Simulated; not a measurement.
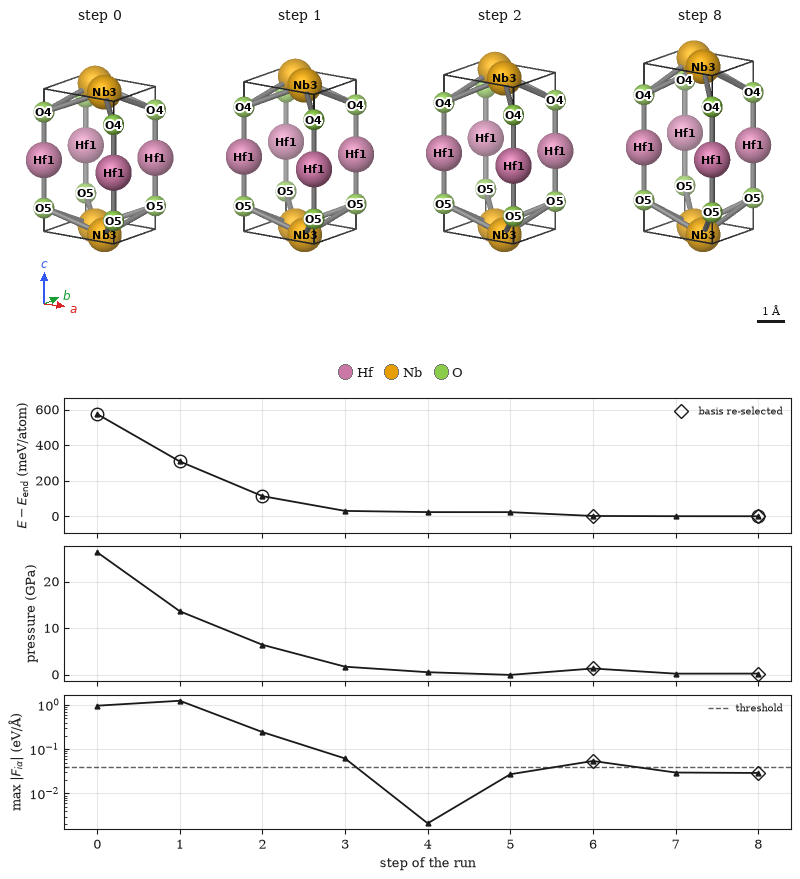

Frames of a relaxation of crystalline HfNb2O2 (a generated structure, set up in P6/mmm) (coarse preliminary run), marked on the history of the run. Style: ball-and-stick. Shown: the cell of the calculation, slightly off an axis.

These are results of DFT PBE, scalar-relativistic, plane waves, PAW, not measurements. Set-up: plane-wave cutoff 420 eV; k-point mesh 6 × 6 × 4; occupations gaussian; smearing width 0.1 eV; no spin polarisation; cell and atoms relaxed; force threshold 0.04 eV/Å; at most 70 steps.

### Describe the path.

The energy falls by 574 meV per atom in 6 accepted moves (8 points after the start). The largest force component goes from 0.96 to 0.029 eV/Å. Pressure: 26.28 GPa at the start and 0.20 GPa at the end. The SCF was repeated twice at an unchanged geometry on a basis and grid sized afresh for the cell, which shifted the energy by 21.5 meV per atom at most. The largest moves relative to the cell, 0.14 Å, are those of O atoms. Hf and Nb stay in place. The drawn cell changes as follows: a = b 4.186 → 4.099 Å (−2.1 %), c 5.356 → 6.312 Å (+17.8 %); the volume changes by +13.0 %. Among the contacts that change: O–O 1.752 → 2.353 Å, Hf–O 1.802 → 1.979 Å, Nb–O 2.571 → 2.643 Å, Nb–Nb 2.417 → 2.367 Å. The space group stays P6/mmm (No. 191). The run took 37 s on 1 thread of Intel(R) Xeon(R) Platinum 8375C CPU @ 2.90GHz (Ice Lake), with other jobs on the host, peak memory 0.44 GiB. Energy changes below include the shifts from bases selected anew. From step 0 to 1: O atoms move most (0.03 Å), volume +6.0 %, energy −266 meV per atom. From step 1 to 2: O atoms move most (0.05 Å), volume +3.4 %, energy −195 meV per atom. From step 2 to 8: O atoms move most (0.06 Å), volume +3.1 %, energy −113 meV per atom.
